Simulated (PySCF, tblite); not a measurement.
# C4H9GeN3S: geometry, infrared bands and NMR shifts

What infrared bands and NMR shifts should C4H9GeN3S (`CSc1nn[n]([GeH3])c1C`) show?

Computed with tblite 0.8.0 and PySCF 2.14.0, with density-fitted response routines of our own, on a single molecule in the gas phase. Atoms are numbered from 0 throughout.

### Step 1. Starting geometry

18 atoms, charge 0, multiplicity 1; geometry from: force field or distance geometry start.

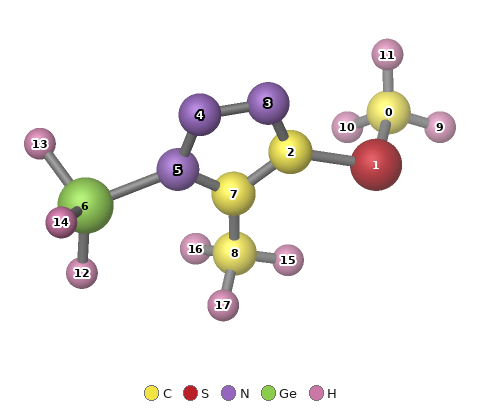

As it starts; carbon yellow, sulfur red, nitrogen purple, germanium green, hydrogen pink, atoms numbered; sticks join atoms by distance.

### Step 2. Geometry optimisation with GFN2-xTB

What the job is given:

```
{"job": {"kind": "relax", "xc": "GFN2-xTB", "basis": "xTB"}, "charge": 0, "multiplicity": 1}
C      3.332700    -0.585700    -0.504300
S      2.174200    -1.162700     0.779600
C      0.825600    -0.024000     1.019600
N      0.736200     1.045200     1.833600
N     -0.465300     1.587600     1.671900
N     -1.138900     0.887200     0.735700
Ge    -2.873400     1.263800     0.129300
C     -0.353900    -0.124900     0.314100
C     -0.674800    -1.158900    -0.697100
H      4.073600    -1.386500    -0.679300
H      2.781900    -0.461300    -1.486100
H      3.845400     0.354200    -0.212100
H     -3.373500     0.165300    -0.825500
H     -2.755900     2.661800    -0.558600
H     -3.816100     1.361600     1.340000
H      0.174600    -1.848500    -0.836700
H     -0.973200    -0.749800    -1.683900
H     -1.528000    -1.818100    -0.351800
```

Launch:

```
$ OMP_NUM_THREADS=1 python probes_run.py task.json out
```

This one command runs all jobs of the session in turn.

Output:

```text
step      E/eV     max force
  0    -736.20573    2.139
  1    -736.40296    0.701
  2    -736.46354    0.583
  3    -736.50721    0.569
  4    -736.54567    0.542
  5    -736.57314    0.474
  6    -736.59093    0.294
  7    -736.60529    0.287
  8    -736.61953    0.371
  9    -736.63303    0.451
 10    -736.64740    0.380
 11    -736.66121    0.265
 12    -736.67249    0.225
 13    -736.68044    0.254
 14    -736.68682    0.253
 15    -736.69426    0.239
 16    -736.70292    0.224
 17    -736.71036    0.203
 18    -736.71580    0.175
 19    -736.72043    0.151
 20    -736.72511    0.161
 21    -736.72970    0.150
 22    -736.73335    0.142
 23    -736.73585    0.127
 24    -736.73781    0.118
 25    -736.73976    0.126
 26    -736.74189    0.157
 27    -736.74410    0.148
 28    -736.74591    0.098
 29    -736.74708    0.071
 30    -736.74787    0.068
 31    -736.74870    0.068
 32    -736.74983    0.095
 33    -736.75130    0.122
 34    -736.75287    0.110
 35    -736.75435    0.092
 36    -736.75573    0.087
 37    -736.75700    0.092
 38    -736.75805    0.076
 39    -736.75878    0.055
 40    -736.75933    0.061
 41    -736.75991    0.081
 42    -736.76062    0.084
 43    -736.76134    0.063
 44    -736.76191    0.048
 45    -736.76230    0.040
 46    -736.76262    0.044
 47    -736.76298    0.046
 48    -736.76343    0.063
 49    -736.76401    0.067
 50    -736.76469    0.072
 51    -736.76546    0.066
 52    -736.76637    0.077
 53    -736.76755    0.087
 54    -736.76906    0.126
 55    -736.77064    0.135
 56    -736.77187    0.106
 57    -736.77273    0.076
 58    -736.77344    0.070
 59    -736.77424    0.079
 60    -736.77522    0.084
 61    -736.77609    0.087
 62    -736.77687    0.093
 63    -736.77741    0.071
 64    -736.77804    0.054
 65    -736.77857    0.062
 66    -736.77959    0.090
 67    -736.78049    0.081
 68    -736.78135    0.067
 69    -736.78209    0.065
 70    -736.78286    0.057
 71    -736.78356    0.058
 72    -736.78415    0.052
 73    -736.78464    0.059
 74    -736.78510    0.052
 75    -736.78552    0.075
 76    -736.78617    0.075
 77    -736.78718    0.061
 78    -736.78846    0.079
 79    -736.78969    0.075
 80    -736.79110    0.082
 81    -736.79240    0.091
 82    -736.79389    0.103
 83    -736.79546    0.118
 84    -736.79601    0.140
 85    -736.79775    0.082
 86    -736.79866    0.068
 87    -736.80062    0.080
 88    -736.80196    0.094
 89    -736.80373    0.126
 90    -736.80489    0.102
 91    -736.80623    0.065
 92    -736.80734    0.081
 93    -736.80878    0.106
 94    -736.80992    0.072
 95    -736.81096    0.071
 96    -736.81198    0.082
 97    -736.81333    0.108
 98    -736.81508    0.118
 99    -736.81717    0.112
100    -736.81962    0.112
101    -736.82256    0.139
102    -736.82586    0.150
103    -736.82994    0.152
104    -736.83505    0.229
105    -736.82028    0.603
106    -736.84428    0.204
107    -736.84948    0.203
108    -736.85958    0.296
109    -736.86464    0.158
110    -736.86779    0.165
111    -736.87864    0.449
112    -736.88457    0.502
113    -736.89204    0.286
114    -736.89909    0.386
115    -736.90739    0.189
116    -736.91427    0.135
117    -736.91689    0.128
118    -736.91983    0.122
119    -736.92332    0.106
120    -736.92574    0.114
121    -736.92778    0.123
122    -736.92905    0.134
123    -736.93052    0.113
124    -736.93168    0.076
125    -736.93260    0.052
126    -736.93318    0.053
127    -736.93364    0.041
128    -736.93395    0.040
129    -736.93423    0.035
130    -736.93445    0.041
131    -736.93465    0.037
132    -736.93487    0.040
133    -736.93512    0.031
134    -736.93542    0.037
135    -736.93574    0.042
136    -736.93606    0.036
137    -736.93636    0.040
138    -736.93662    0.045
139    -736.93687    0.034
140    -736.93708    0.028
141    -736.93727    0.028
142    -736.93747    0.040
143    -736.93771    0.038
144    -736.93799    0.043
145    -736.93834    0.041
146    -736.93870    0.037
147    -736.93902    0.035
148    -736.93924    0.031
149    -736.93939    0.030
150    -736.93951    0.023
151    -736.93963    0.025
152    -736.93972    0.029
153    -736.93979    0.022
154    -736.93983    0.011
155    -736.93986    0.011
156    -736.93988    0.011
157    -736.93991    0.015
158    -736.93995    0.016
159    -736.94000    0.017
160    -736.94008    0.018
161    -736.94018    0.026
162    -736.94031    0.030
163    -736.94050    0.038
164    -736.94077    0.052
165    -736.94124    0.054
166    -736.94188    0.069
167    -736.94333    0.117
168    -736.94449    0.115
169    -736.94457    0.205
170    -736.94761    0.094
171    -736.94872    0.076
172    -736.94950    0.145
173    -736.95005    0.051
174    -736.95028    0.040
175    -736.95073    0.038
176    -736.95103    0.046
177    -736.95134    0.043
178    -736.95179    0.047
179    -736.95224    0.040
180    -736.95224    0.068
181    -736.95271    0.033
182    -736.95290    0.032
183    -736.95328    0.037
184    -736.95341    0.022
185    -736.95355    0.021
186    -736.95362    0.017
187    -736.95365    0.015
188    -736.95369    0.015
189    -736.95375    0.018
190    -736.95380    0.018
191    -736.95386    0.018
192    -736.95391    0.017
193    -736.95394    0.020
194    -736.95398    0.021
195    -736.95401    0.018
196    -736.95405    0.017
197    -736.95408    0.014
198    -736.95415    0.018
199    -736.95427    0.026
200    -736.95448    0.040
201    -736.95480    0.049
202    -736.95522    0.049
203    -736.95561    0.089
204    -736.95588    0.087
205    -736.95675    0.048
206    -736.95726    0.064
207    -736.95763    0.039
208    -736.95784    0.091
209    -736.95813    0.022
210    -736.95826    0.018
211    -736.95845    0.035
212    -736.95851    0.021
213    -736.95859    0.016
214    -736.95864    0.016
215    -736.95868    0.012
216    -736.95870    0.017
217    -736.95872    0.010
```

Hardware: 1 thread of Arm Neoverse V2, shared host.

Along the way: (not every step is listed)

```tsv
step	energy from step 0 (eV)	largest force (eV/Å)
0	0.0000	2.1393
1	-0.1972	0.7015
2	-0.2578	0.5831
3	-0.3015	0.5693
4	-0.3399	0.5419
5	-0.3674	0.4736
6	-0.3852	0.2944
7	-0.3996	0.2865
8	-0.4138	0.3706
28	-0.5402	0.0981
48	-0.5577	0.0627
68	-0.5756	0.0674
88	-0.5962	0.0943
108	-0.6539	0.2961
128	-0.7282	0.0403
148	-0.7335	0.0311
168	-0.7388	0.1152
188	-0.7480	0.0149
208	-0.7521	0.0908
212	-0.7528	0.0205
213	-0.7529	0.0162
214	-0.7529	0.0159
215	-0.7529	0.0119
216	-0.7530	0.0171
217	-0.7530	0.0099
```

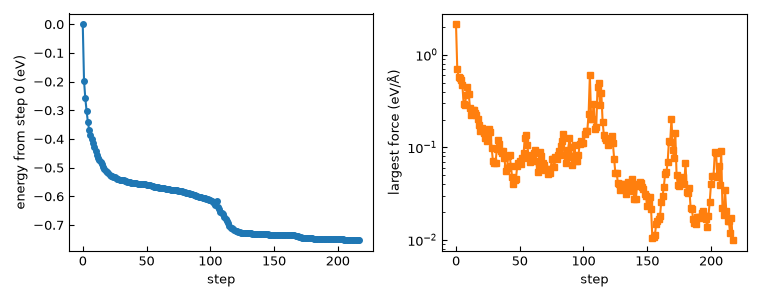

Energy and largest force along the relaxation.

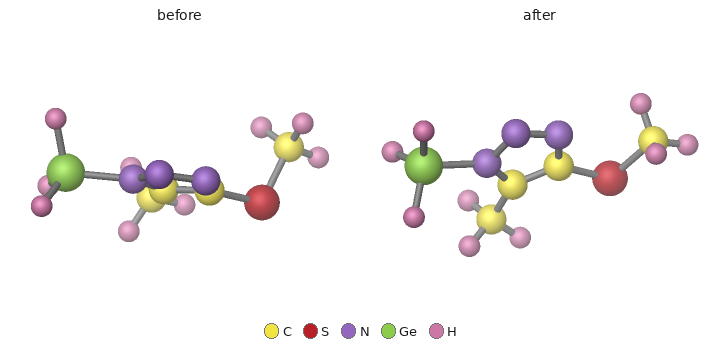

Before and after, at one scale.

Close pairs (by a distance rule), those that changed most:

```tsv
bond	before (Å)	after (Å)	change (Å)
Ge6–H13	1.563	1.479	-0.083
N3–N4	1.328	1.277	-0.051
C0–H10	1.133	1.085	-0.047
Ge6–H12	1.539	1.495	-0.044
Ge6–H14	1.538	1.496	-0.042
C8–H17	1.132	1.091	-0.041
S1–C2	1.781	1.746	-0.036
N5–Ge6	1.876	1.841	-0.035
```

The final coordinates are the input of the step that follows.

### Step 3. Vibrational analysis with GFN2-xTB

What the job is given:

```
{"job": {"kind": "ir", "xc": "GFN2-xTB", "basis": "xTB"}, "charge": 0, "multiplicity": 1}
C      3.592624    -0.180568     0.032463
S      2.205528    -1.309646    -0.263703
C      0.891913    -0.181255    -0.043988
N      1.070459     1.129516     0.222369
N     -0.073763     1.687639     0.326513
N     -1.037941     0.772715     0.134311
Ge    -2.760717     1.408588     0.259403
C     -0.468951    -0.432517    -0.104708
C     -1.247740    -1.662803    -0.370851
H      4.499805    -0.760847    -0.100878
H      3.542728     0.633813    -0.683101
H      3.524229     0.205278     1.044698
H     -3.433217     1.102755    -1.040318
H     -2.554891     2.849111     0.524910
H     -3.424416     0.661763     1.372661
H     -0.593466    -2.528432    -0.307609
H     -1.685312    -1.627218    -1.370057
H     -2.055631    -1.761574     0.356229
```

Output:

```text
mode    cm-1     km/mol
  1     -16.7      0.18
  2      47.8      7.23
  3      67.3      0.80
  4      83.2      0.30
  5      98.5      1.56
  6     105.8      0.28
  7     148.6      2.81
  8     220.6      0.58
  9     229.3      0.02
 10     275.5     31.30
 11     286.0      4.03
 12     410.5      1.55
 13     533.6     20.97
 14     555.8     88.72
 15     577.4     75.86
 16     628.4      6.77
 17     677.3      3.88
 18     707.6     37.42
 19     731.3    283.77
 20     737.1      7.98
 21     794.3    104.75
 22     825.3    144.91
 23     955.2      0.85
 24     959.2      8.63
 25     974.6      4.75
 26    1029.0      2.29
 27    1033.5      3.01
 28    1137.4     28.07
 29    1149.2    191.07
 30    1249.0     53.37
 31    1314.4      0.93
 32    1347.5     65.51
 33    1393.7      7.40
 34    1415.8     24.47
 35    1430.5      5.15
 36    1440.8      7.77
 37    1454.0      3.76
 38    1466.3      3.29
 39    1542.2     45.91
 40    2004.0    112.11
 41    2064.6    401.44
 42    2176.7    241.67
 43    2975.0     19.70
 44    2986.4     21.15
 45    3040.6      2.20
 46    3045.6      3.48
 47    3050.9      9.42
 48    3061.8      6.20
```

Which atoms move in the most intense modes:

```tsv
cm⁻¹	km/mol	atoms
556	88.7	H12 38 %, H14 37 %
731	283.8	H13 36 %, H12 24 %, H14 23 %
794	104.8	H13 57 %, H12 21 %, H14 21 %
825	144.9	H14 49 %, H12 47 %
1149	191.1	N5 37 %, N4 37 %, C2 11 %
2004	112.1	H14 52 %, H12 42 %
2065	401.4	H12 54 %, H14 44 %
2177	241.7	H13 93 %
```

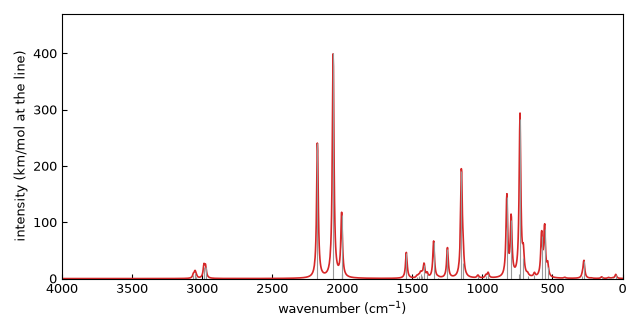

The infrared spectrum from these modes, unscaled. Lines are broadened to a width of 14 cm⁻¹ (Lorentzian).

### Step 4. Nuclear shieldings: PBE0/pcSseg-1

The job, as its differences from that of step 3:

```diff
@@ -1,2 +1,2 @@
-{"job": {"kind": "ir", "xc": "GFN2-xTB", "basis": "xTB"}, "charge": 0, "multiplicity": 1}
+{"job": {"kind": "nmr", "xc": "PBE0", "basis": "pcSseg-1"}, "charge": 0, "multiplicity": 1}
 C      3.592624    -0.180568     0.032463
```

Level: GIAO PBE0/pcSseg-1 NMR shielding, non-relativistic, gas phase.

Output:

```text
coarse grid: 72064 points
cycle   1  E = -2796.1343803601  dE =  8.582e-01  |g| = 9.150e-01  |ddm| = 4.335e+00
cycle   2  E = -2796.1025433193  dE =  3.184e-02  |g| = 9.566e-01  |ddm| = 1.139e+00
cycle   3  E = -2796.1943739911  dE = -9.183e-02  |g| = 2.473e-01  |ddm| = 7.837e-01
cycle   4  E = -2796.2056744466  dE = -1.130e-02  |g| = 9.620e-02  |ddm| = 2.662e-01
cycle   5  E = -2796.2073818148  dE = -1.707e-03  |g| = 8.872e-03  |ddm| = 8.091e-02
cycle   6  E = -2796.2073935791  dE = -1.176e-05  |g| = 5.776e-03  |ddm| = 1.365e-02
cycle   7  E = -2796.2074006701  dE = -7.091e-06  |g| = 1.226e-03  |ddm| = 5.183e-03
final grid: 150944 points
cycle   8  E = -2796.2073852328  dE =  7.209e-07  |g| = 2.262e-03  |ddm| = 3.376e-03
cycle   9  E = -2796.2073817426  dE =  3.490e-06  |g| = 4.572e-03  |ddm| = 5.608e-03
cycle  10  E = -2796.2073863345  dE = -4.592e-06  |g| = 2.383e-04  |ddm| = 3.849e-03
cycle  11  E = -2796.2073863466  dE = -1.212e-08  |g| = 4.043e-05  |ddm| = 2.001e-04
cycle  12  E = -2796.2073863470  dE = -3.838e-10  |g| = 8.643e-06  |ddm| = 4.734e-05
converged SCF energy = -2796.2073863470

GIAO shielding tensors (ppm)
atom      isotropic    diamagn.    paramagn.     s11        s22        s33       span
  0 C      167.717     250.233     -82.516    158.320    163.705    181.125     22.804
  1 S      552.070    1057.831    -505.762    383.241    486.954    786.013    402.772
  2 C       40.781     263.885    -223.105    -21.837     40.784    103.395    125.231
  3 N     -116.414     329.757    -446.172   -331.708   -185.603    168.067    499.775
  4 N     -146.278     317.119    -463.397   -385.416   -148.837     95.418    480.834
  5 N        3.962     339.273    -335.310   -148.740     49.282    111.345    260.085
  6 Ge    1487.693    2756.609   -1268.916   1398.704   1452.203   1612.173    213.468
  7 C       50.563     256.655    -206.092    -19.455     37.560    133.584    153.039
  8 C      176.649     246.932     -70.282    165.415    176.748    187.784     22.369
  9 H       29.592      27.707       1.885     24.397     26.831     37.548     13.151
 10 H       28.539      30.387      -1.849     23.287     26.388     35.940     12.653
 11 H       28.697      30.342      -1.645     23.542     26.331     36.217     12.676
 12 H       26.707      28.897      -2.190     19.733     22.747     37.639     17.906
 13 H       26.321      28.984      -2.664     18.495     22.546     37.921     19.427
 14 H       26.696      28.969      -2.273     19.791     22.657     37.641     17.850
 15 H       29.078      29.260      -0.182     22.616     29.740     34.876     12.260
 16 H       29.331      28.937       0.394     24.690     27.097     36.207     11.517
 17 H       29.295      29.429      -0.135     23.355     29.298     35.231     11.876
```

Wall time 51 s (1 thread of Arm Neoverse V2, shared host); peak memory 0.96 GiB.

The references, computed at this level on geometries of the same kind, shield at (ppm): ¹H TMS 31.72, ¹³C TMS 186.9, ¹⁵N NH3 267.7, ³³S CS2 504, ⁷³Ge GeMe4 1331. Their shielding less the atom's gives the shift. The references are single molecules in the gas phase, so shifts against H2O, NH3, PH3, H3PO4 or CFCl3 are not on the usual liquid scales and can be off by tens of ppm. Atoms listed in one row are averaged.

```tsv
atoms	environment	σ (ppm)	δ (ppm)
C2	aromatic carbon bearing sulfur	40.8	146.1
C7	substituted aromatic carbon next to a ring nitrogen	50.6	136.4
C0	methyl carbon bonded to S	167.7	19.2
C8	methyl carbon on an aromatic ring	176.6	10.3
H12, H13, H14	hydrogen on a germanium bonded to N	26.57	5.14
H9, H10, H11	hydrogen on a methyl carbon bonded to S	28.94	2.77
H15, H16, H17	hydrogen on a methyl carbon on an aromatic ring	29.23	2.48
S1	sulfide sulfur	552	-48
N4	pyridine-type nitrogen of an azole	-146.3	414.0
N3	pyridine-type nitrogen of an azole	-116.4	384.1
N5	pyrrole-type ring nitrogen	4.0	263.8
Ge6	germanium bonded to N, 3 H	1488	-157
```

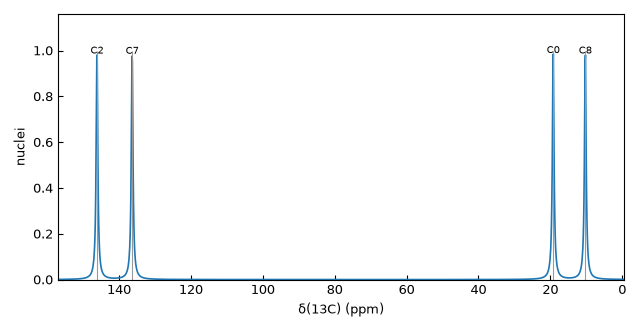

¹³C lines at the computed shifts, without couplings. Lines are broadened to a width of 0.54 ppm (Lorentzian).

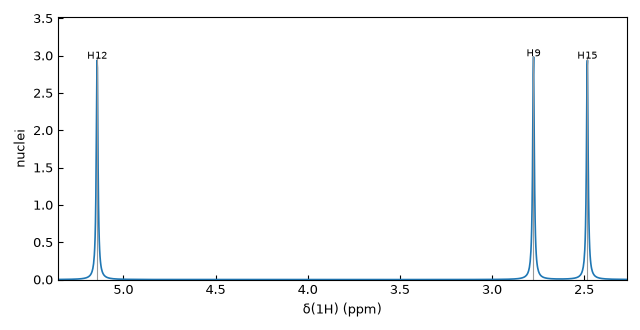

¹H lines at the computed shifts, without couplings. Lines are broadened to a width of 0.01 ppm (Lorentzian).

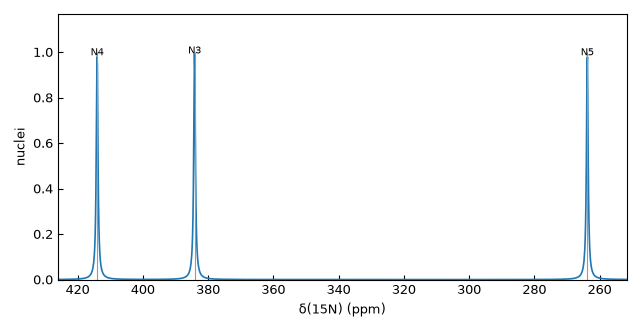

¹⁵N lines at the computed shifts, without couplings. Lines are broadened to a width of 0.60 ppm (Lorentzian).

The run also stored atomic charges by several schemes (e):

```tsv
atoms	Mulliken	IAO	Hirshfeld	ESP fit
C0	-0.35	-0.49	-0.12	-0.42
S1	0.04	0.14	0.00	-0.19
C2	-0.14	-0.10	-0.02	0.33
N3	-0.29	-0.21	-0.14	-0.17
N4	-0.02	-0.12	-0.09	-0.44
N5	-0.71	-0.22	-0.07	0.36
Ge6	0.51	0.64	0.39	0.38
C7	0.16	0.03	0.01	-0.17
C8	-0.12	-0.44	-0.12	-0.61
```

Mulliken charges:

C0 -0.35; S1 0.04; C2 -0.14; N3 -0.29; N4 -0.02; N5 -0.71; Ge6 0.51; C7 0.16; C8 -0.12; H9 0.15; H10 0.16; H11 0.16; H12 0.00; H13 0.03; H14 0.00; H15 0.15; H16 0.14; H17 0.14

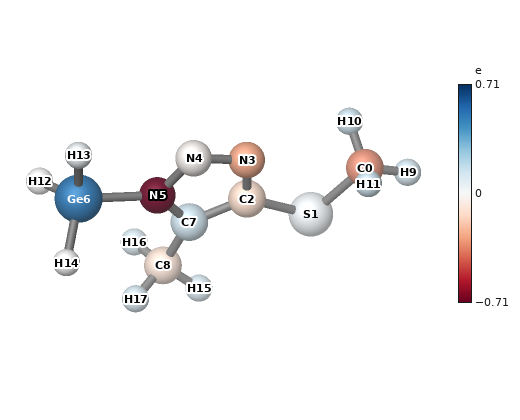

Mulliken charges, as colours on the atoms.

Mayer bond orders: C0–S1 1.00, S1–C2 1.01, C2–N3 1.29, N3–N4 1.49, N4–N5 1.16, N5–Ge6 0.63, N5–C7 1.04, C7–C8 1.10, C7–C2 1.41.

Ring of atoms C2, N3, N4, N5, C7: NICS(0) -11.4, NICS(1) -12.6, NICS(1)zz -30.1 ppm (means of both faces).

### Step 5. Summary of results

| quantity | value |
| --- | --- |
| strongest single infrared mode (GFN2-xTB) | 2065 cm⁻¹, 401 km/mol |
| zero-point energy (GFN2-xTB) | 77.8 kcal/mol |
| ¹³C shifts against TMS (PBE0/pcSseg-1) | 146.1, 136.4, 19.2, 10.3 ppm |
| ¹H shifts against TMS (PBE0/pcSseg-1, means over atoms taken as alike) | 5.14, 2.77, 2.48 ppm |
| ³³S shifts against CS2 (PBE0/pcSseg-1) | -48 ppm |
| ¹⁵N shifts against NH3 (PBE0/pcSseg-1) | 414.0, 384.1, 263.8 ppm |
| ⁷³Ge shifts against GeMe4 (PBE0/pcSseg-1) | -157 ppm |

In words: Over 217 steps the energy fell by 0.753 eV; of the close pairs, Ge6–H13 changed most, 1.563 to 1.479 Å. The lowest mode is slightly imaginary (17i cm⁻¹), a soft motion within the noise of the Hessian, so the minimum is not strictly shown. The strongest single mode, at 2065 cm⁻¹, moves mainly H12 and H14. GFN2-xTB is a fitted tight-binding method: band positions and strengths are rough. Its intensities can rank the bands wrongly. NICS(1)zz of -30 ppm above the planar ring from C2 marks a diatropic (aromatic) ring current. Spin-orbit coupling is left out, which matters for shieldings and couplings at and beside the heavy atoms.
